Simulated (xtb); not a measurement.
Geometry relaxation of CH5As (part 1 of 3)

System: CH5As, SMILES C[AsH2].
Method: GFN2-xTB (xtb 6.7.1 later snapshot).

The geometry comes from this level: GFN2-xTB.

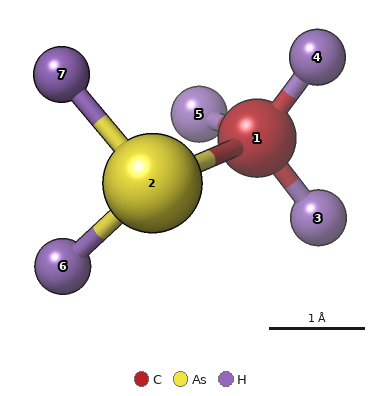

**Figure 1.** The structure as given in the input (ball-and-stick view, seen at a tilt; atoms are numbered from 1 in the order of the input). Bond lengths as drawn: As–C 1.97 Å, As–H 1.50 Å and C–H 1.09 Å.

### Input (input.xyz)
```
7
CH5As
C     -0.06087    -0.73595    -0.24171
As     0.72723     0.82170     0.68022
H     -0.26016    -1.52481     0.48315
H      0.64676    -1.12508    -0.97389
H     -0.98878    -0.48377    -0.74984
H     -0.57339     1.28526     1.27249
H      0.50921     1.76265    -0.47042
```

### File .CHRG
```
0
```

### File .UHF
```
0
```

Machine: 1 thread of Arm Neoverse V1, 24 GiB of memory available, shared host.

Launched with:
```bash
xtb input.xyz --gfn 2 --ohess vtight > run.log
```

### Output
```
* xtb version 6.7.1
   ID    Z sym.   atoms
    1    6 C      1
    2   33 As     2
    3    1 H      3-7

           -------------------------------------------------
          |                Calculation Setup                |
           -------------------------------------------------

          program call               : xtb input.xyz --gfn 2 --ohess vtight
          coordinate file            : input.xyz
          omp threads                :                     1

           -------------------------------------------------
          |                 G F N 2 - x T B                 |
           -------------------------------------------------

      * Hamiltonian:
        H0-scaling (s, p, d)           1.850000    2.230000    2.230000
        zeta-weighting                 0.500000
      * Dispersion:
        s8                             2.700000
        a1                             0.520000
        a2                             5.000000
        s9                             5.000000
      * Repulsion:
        kExp                           1.500000    1.000000
        rExp                           1.000000
      * Coulomb:
        alpha                          2.000000
        third order                    shell-resolved
        anisotropic                    true
        a3                             3.000000
        a5                             4.000000
        cn-shift                       1.200000
        cn-exp                         4.000000
        max-rad                        5.000000

          ...................................................
          :                      SETUP                      :
          :.................................................:
          :  # basis functions                  19          :
          :  # atomic orbitals                  18          :
          :  # shells                           10          :
          :  # electrons                        14          :
          :  max. iterations                   250          :
          :  Hamiltonian                  GFN2-xTB          :
          :  restarted?                      false          :
          :  GBSA solvation                  false          :
          :  PC potential                    false          :
          :  electronic temp.          300.0000000     K    :
          :  accuracy                    1.0000000          :
          :  -> integral cutoff          0.2500000E+02      :
          :  -> integral neglect         0.1000000E-07      :
          :  -> SCF convergence          0.1000000E-05 Eh   :
          :  -> wf. convergence          0.1000000E-03 e    :
          :  Broyden damping             0.4000000          :
          :  net charge                          0          :
          :  unpaired electrons                  0          :
          ...................................................

 iter      E             dE          RMSdq      gap      omega  full diag
   1     -7.0791661 -0.707917E+01  0.594E+00    5.88       0.0  T
   2     -7.1001968 -0.210307E-01  0.422E+00    6.22       1.0  T
   3     -7.1055100 -0.531318E-02  0.212E+00    6.21       1.0  T
   4     -7.1057488 -0.238803E-03  0.511E-01    6.31       1.0  T
   5     -7.1055210  0.227864E-03  0.593E-01    6.32       1.0  T
   6     -7.1058099 -0.288917E-03  0.164E-01    6.32       1.0  T
   7     -7.1058614 -0.515303E-04  0.199E-02    6.32       1.9  T
   8     -7.1058624 -0.961918E-06  0.733E-03    6.32       5.2  T
   9     -7.1058625 -0.124289E-06  0.150E-03    6.32      25.2  T
  10     -7.1058625 -0.579398E-09  0.118E-04    6.32     320.9  T
  11     -7.1058625 -0.209832E-10  0.988E-05    6.32     382.6  T

   *** convergence criteria satisfied after 11 iterations ***

         #    Occupation            Energy/Eh            Energy/eV
      -------------------------------------------------------------
         1        2.0000           -0.6021069             -16.3842
         2        2.0000           -0.5743881             -15.6299
         3        2.0000           -0.4800970             -13.0641
         4        2.0000           -0.4800562             -13.0630
         5        2.0000           -0.4303377             -11.7101
         6        2.0000           -0.4295287             -11.6881
         7        2.0000           -0.3941344             -10.7249 (HOMO)
         8                         -0.1617588              -4.4017 (LUMO)
         9                         -0.1443214              -3.9272
        10                         -0.0060829              -0.1655
        11                          0.0704263               1.9164
        12                          0.0739572               2.0125
       ...                                ...                  ...
        18                          0.7965740              21.6759
      -------------------------------------------------------------
                  HL-Gap            0.2323756 Eh            6.3233 eV
             Fermi-level           -0.2779466 Eh           -7.5633 eV

 SCC (total)                   0 d,  0 h,  0 min,  0.002 sec
 SCC setup                      ...        0 min,  0.000 sec (  2.342%)
 Dispersion                     ...        0 min,  0.000 sec (  1.067%)
 classical contributions        ...        0 min,  0.000 sec (  0.230%)
 integral evaluation            ...        0 min,  0.000 sec ( 11.731%)
 iterations                     ...        0 min,  0.001 sec ( 61.710%)
 molecular gradient             ...        0 min,  0.000 sec ( 18.226%)
 printout                       ...        0 min,  0.000 sec (  4.216%)

         :::::::::::::::::::::::::::::::::::::::::::::::::::::
         ::                     SUMMARY                     ::
         :::::::::::::::::::::::::::::::::::::::::::::::::::::
         :: total energy              -7.038529425502 Eh    ::
         :: gradient norm              0.000475257731 Eh/a0 ::
         :: HOMO-LUMO gap              6.323262510613 eV    ::
         ::.................................................::
         :: SCC energy                -7.105862258444 Eh    ::
         :: -> isotropic ES            0.001774378276 Eh    ::
         :: -> anisotropic ES          0.000819500616 Eh    ::
         :: -> anisotropic XC          0.003113535478 Eh    ::
         :: -> dispersion             -0.002600421031 Eh    ::
         :: repulsion energy           0.067332832942 Eh    ::
         :: add. restraining           0.000000000000 Eh    ::
         :: total charge               0.000000000000 e     ::
         :::::::::::::::::::::::::::::::::::::::::::::::::::::

      -----------------------------------------------------------
     |                   =====================                   |
     |                        A N C O P T                        |
     |                   =====================                   |
     |               Approximate Normal Coordinate               |
     |                Rational Function Optimizer                |
      -----------------------------------------------------------

          ...................................................
          :                      SETUP                      :
          :.................................................:
          :   optimization level         verytight          :
          :   max. optcycles                   200          :
          :   ANC micro-cycles                  20          :
          :   degrees of freedom                15          :
          :.................................................:
          :   RF solver                   davidson          :
          :   write xtbopt.log                true          :
          :   linear?                        false          :
          :   energy convergence         0.1000000E-06 Eh   :
          :   grad. convergence          0.2000000E-03 Eh/α :
          :   maximum RF displ.          1.0000000          :
          :   Hlow (freq-cutoff)         0.1000000E-01      :
          :   Hmax (freq-cutoff)         5.0000000          :
          :   S6 in model hess.         20.0000000          :
          ...................................................

generating ANC from exact Hessian ...
Using Lindh-Hessian (1995)
 Shifting diagonal of input Hessian by    7.1730906213900610E-003
 Lowest  eigenvalues of input Hessian
    0.000000    0.000000    0.000000    0.000000    0.000000    0.000000
    0.010000    0.013246    0.014792    0.020867    0.033695    0.035597
    0.098985    0.124745    0.125251    0.313389    0.424822    0.438006
 Highest eigenvalues
    0.313389    0.424822    0.438006    0.788804    1.065523    1.080135

........................................................................
.............................. CYCLE    1 ..............................
........................................................................

 iter      E             dE          RMSdq      gap      omega  full diag
   1     -7.1058625 -0.710586E+01  0.115E-05    6.32       0.0  T
   2     -7.1058625 -0.324185E-12  0.113E-05    6.32    3342.9  T
   3     -7.1058625 -0.586198E-13  0.552E-06    6.32    6843.5  T
     SCC iter.                  ...        0 min,  0.001 sec
     gradient                   ...        0 min,  0.000 sec
 * total energy  :    -7.0385294 Eh     change       -0.5535128E-11 Eh
   gradient norm :     0.0004752 Eh/α   predicted     0.0000000E+00 (-100.00%)
   displ. norm   :     0.0257496 α      lambda       -0.6286647E-05
   maximum displ.:     0.0178326 α      in ANC's #2, #5, #4, ...

........................................................................
.............................. CYCLE    2 ..............................
........................................................................

 iter      E             dE          RMSdq      gap      omega  full diag
   1     -7.1058317 -0.710583E+01  0.892E-02    6.33       0.0  T
   2     -7.1058317 -0.579471E-07  0.530E-02    6.33       1.0  T
   3     -7.1058318 -0.137069E-07  0.606E-03    6.33       6.2  T
   4     -7.1058318 -0.146088E-07  0.310E-03    6.33      12.2  T
   5     -7.1058318 -0.386840E-09  0.738E-04    6.33      51.2  T
   6     -7.1058318 -0.495461E-10  0.156E-04    6.33     242.3  T
     SCC iter.                  ...        0 min,  0.001 sec
     gradient                   ...        0 min,  0.000 sec
 * total energy  :    -7.0385229 Eh     change        0.6566201E-05 Eh
   gradient norm :     0.0011497 Eh/α   predicted    -0.3143115E-05 (-147.87%)
   displ. norm   :     0.0187045 α      lambda       -0.1098129E-04
   maximum displ.:     0.0142408 α      in ANC's #2, #5, #4, ...

........................................................................
.............................. CYCLE    3 ..............................
........................................................................

 iter      E             dE          RMSdq      gap      omega  full diag
   1     -7.1058442 -0.710584E+01  0.656E-02    6.33       0.0  T
   2     -7.1058443 -0.289062E-07  0.390E-02    6.33       1.0  T
   3     -7.1058443 -0.121467E-07  0.337E-03    6.33      11.2  T
   4     -7.1058443 -0.238304E-08  0.196E-03    6.33      19.3  T
   5     -7.1058443 -0.402925E-09  0.561E-04    6.33      67.4  T
   6     -7.1058443 -0.302744E-10  0.160E-04    6.33     236.2  T
     SCC iter.                  ...        0 min,  0.000 sec
     gradient                   ...        0 min,  0.000 sec
 * total energy  :    -7.0385309 Eh     change       -0.8009987E-05 Eh
   gradient norm :     0.0001419 Eh/α   predicted    -0.5493363E-05 ( -31.42%)
   displ. norm   :     0.0045357 α      lambda       -0.3475083E-06
   maximum displ.:     0.0042655 α      in ANC's #6, #3, #5, ...

........................................................................
.............................. CYCLE    4 ..............................
........................................................................

 iter      E             dE          RMSdq      gap      omega  full diag
   1     -7.1058528 -0.710585E+01  0.158E-02    6.33       0.0  T
   2     -7.1058528 -0.405436E-08  0.911E-03    6.33       4.2  T
   3     -7.1058528  0.456390E-10  0.145E-03    6.33      26.0  T
   4     -7.1058528 -0.104023E-08  0.920E-04    6.33      41.1  T
   5     -7.1058528 -0.151898E-09  0.342E-04    6.33     110.4  T
     SCC iter.                  ...        0 min,  0.000 sec
     gradient                   ...        0 min,  0.000 sec
 * total energy  :    -7.0385307 Eh     change        0.1969157E-06 Eh
   gradient norm :     0.0002548 Eh/α   predicted    -0.1728085E-06 (-187.76%)
   displ. norm   :     0.0036307 α      lambda       -0.4492992E-06
   maximum displ.:     0.0023396 α      in ANC's #3, #6, #4, ...

........................................................................
.............................. CYCLE    5 ..............................
........................................................................

 iter      E             dE          RMSdq      gap      omega  full diag
   1     -7.1058496 -0.710585E+01  0.137E-02    6.33       0.0  T
   2     -7.1058496 -0.585357E-08  0.795E-03    6.33       4.8  T
   3     -7.1058496  0.147364E-08  0.242E-03    6.33      15.6  T
   4     -7.1058496 -0.315155E-08  0.588E-04    6.33      64.3  T
   5     -7.1058496 -0.444293E-10  0.194E-04    6.33     195.3  T
     SCC iter.                  ...        0 min,  0.000 sec
     gradient                   ...        0 min,  0.000 sec
 * total energy  :    -7.0385309 Eh     change       -0.2627270E-06 Eh
   gradient norm :     0.0000910 Eh/α   predicted    -0.2265560E-06 ( -13.77%)
   displ. norm   :     0.0031781 α      lambda       -0.1198060E-06
   maximum displ.:     0.0018956 α      in ANC's #4, #6, #3, ...

........................................................................
.............................. CYCLE    6 ..............................
........................................................................

 iter      E             dE          RMSdq      gap      omega  full diag
   1     -7.1058466 -0.710585E+01  0.494E-03    6.33       0.0  T
   2     -7.1058466 -0.214072E-08  0.342E-03    6.33      11.0  T
   3     -7.1058466  0.751696E-09  0.133E-03    6.33      28.5  T
   4     -7.1058466 -0.144388E-08  0.489E-04    6.33      77.2  T
   5     -7.1058466 -0.328804E-10  0.438E-05    6.33     863.7  T
     SCC iter.                  ...        0 min,  0.000 sec
     gradient                   ...        0 min,  0.000 sec
 * total energy  :    -7.0385309 Eh     change        0.7167384E-08 Eh
   gradient norm :     0.0000868 Eh/α   predicted    -0.6037332E-07 (-942.33%)
   displ. norm   :     0.0017463 α      lambda       -0.7313307E-07
   maximum displ.:     0.0011938 α      in ANC's #4, #6, #2, ...

........................................................................
.............................. CYCLE    7 ..............................
........................................................................

 iter      E             dE          RMSdq      gap      omega  full diag
   1     -7.1058488 -0.710585E+01  0.454E-03    6.33       0.0  T
   2     -7.1058488 -0.259992E-09  0.273E-03    6.33      13.8  T
   3     -7.1058488 -0.316458E-11  0.622E-04    6.33      60.7  T
   4     -7.1058488 -0.107098E-09  0.356E-04    6.33     106.0  T
     SCC iter.                  ...        0 min,  0.000 sec
     gradient                   ...        0 min,  0.000 sec
 * total energy  :    -7.0385310 Eh     change       -0.5091603E-07 Eh
   gradient norm :     0.0000247 Eh/α   predicted    -0.3881934E-07 ( -23.76%)
   displ. norm   :     0.0014010 α      lambda       -0.1673645E-07
   maximum displ.:     0.0012397 α      in ANC's #3, #4, #6, ...

   *** GEOMETRY OPTIMIZATION CONVERGED AFTER 7 ITERATIONS ***

------------------------------------------------------------------------
 total energy gain   :        -0.0000016 Eh       -0.0010 kcal/mol
 total RMSD          :         0.0031564 a0        0.0017 Å
 total power (kW/mol):        -0.0005826 (step)   -0.4546 (real)
------------------------------------------------------------------------

 ANCopt (total)                0 d,  0 h,  0 min,  0.009 sec
 optimizer setup                ...        0 min,  0.000 sec (  0.668%)
 model hessian                  ...        0 min,  0.000 sec (  2.075%)
 ANC generation                 ...        0 min,  0.000 sec (  0.766%)
 coordinate transformation      ...        0 min,  0.000 sec (  0.346%)
 single point calculation       ...        0 min,  0.008 sec ( 86.684%)
 optimization log               ...        0 min,  0.000 sec (  3.789%)
 hessian update                 ...        0 min,  0.000 sec (  0.271%)
 rational function              ...        0 min,  0.000 sec (  3.311%)

================
 final structure:
================
```

The xtb run behind this (7 atoms in its input) took 0.08 s of wall time on one thread of Arm Neoverse V1. The machine was shared with other jobs.
